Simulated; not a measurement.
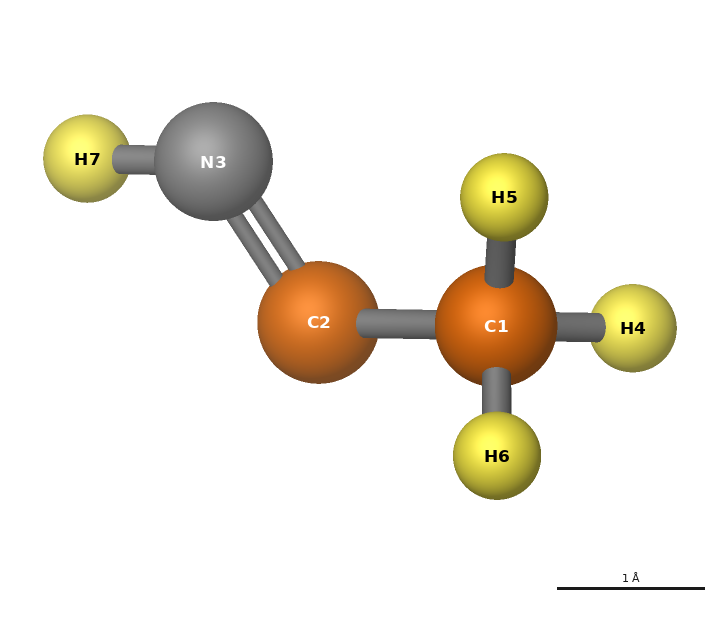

(Drawn from a calculation with the program.)

The species has charge −1 and is a spin singlet. Geometry: atoms displaced at random (about 0.015 Å) from a stationary point of GFN2-xTB.

Which atoms are bonded, and how long are the bonds?

| bond | length (Å) | order |
| --- | --- | --- |
| C1–C2 | 1.545 | single |
| C1–H4 | 1.110 | single |
| C1–H5 | 1.117 | single |
| C1–H6 | 1.065 | single |
| C2–N3 | 1.339 | double |
| N3–H7 | 1.075 | single |

Time and hardware: the CCSD(T)/def2-TZVPPD run behind this (7 atoms in its input) needed 50 s of wall time on 4 threads (processor not recorded). The program was a development build.
